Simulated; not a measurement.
**Si₂H₆ (singlet): trial inputs and their diagnosis at distance Si1–H5 along a hydrogen transfer = 1.485 Å**

1 input is run for Si₂H₆ (singlet) as typed; the log has to tell whether the result can be used and what must change.

Method: the settings change from run to run; program: unnamed code, Gaussian basis.

## 1. The system

The geometry derives from fragments relaxed apart (PBE0/def2-TZVP) and kept rigid, so it is no stationary point. A hydrogen atom is moved between rigid fragments.

8 atoms, charge 0, spin multiplicity 1.

Atoms are counted from 1 here; the program's logs count them from 0.

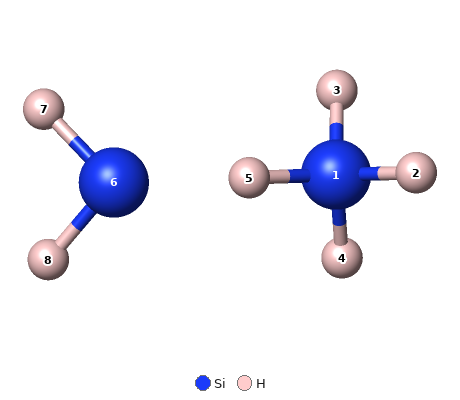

The geometry (silicon blue, hydrogen pink); atoms are numbered from 1 in the order of the file.

## 2. Attempt 1

in.yaml

```yaml
crystal:
  periodic: [false, false, false]
  atoms:
    - {symbol: Si, position_ang: [-1.857791, 0.028327, 0.000001]}
    - {symbol: H, position_ang: [-2.352663, 1.428035, 0.000001]}
    - {symbol: H, position_ang: [-2.352662, -0.671527, 1.212184]}
    - {symbol: H, position_ang: [-2.352663, -0.671527, -1.212182]}
    - {symbol: H, position_ang: [-0.373176, 0.028327, 0.000000]}
    - {symbol: Si, position_ang: [1.941209, 0.028327, -0.000001]}
    - {symbol: H, position_ang: [2.553390, -0.845957, 1.090012]}
    - {symbol: H, position_ang: [2.553389, -0.845957, -1.090013]}
basis:
  gaussian: {orbitals: "6-31G*"}
correlation: {method: fic_mrcisd_q, electrons: outside_noble_gas, active_space: {window: {electrons: 2, orbitals: 2}, places: [1, 2]}}
scf: {lower_state_search: off}
```

On the command line:

```console
> dft run in.yaml --threads 1 --pin off --events-out ev --progress --plain --max-ram 2393MiB
```

Output:

```text
Error: invalid value for `correlation.active_space`: name one of window, places and ras
```

Wall time 0.03 s (1 thread of Arm Neoverse V1, shared host).

**Diagnosis.** The run was refused. The active space is defined twice. To mend it, keep one definition.

## 3. Summary

| attempt | level | ended | cause | time |
| --- | --- | --- | --- | --- |
| 1 | MRCISD+Q(2,2)/6-31G* | refused | the active space is defined twice | 0.03 s |

1 refused.
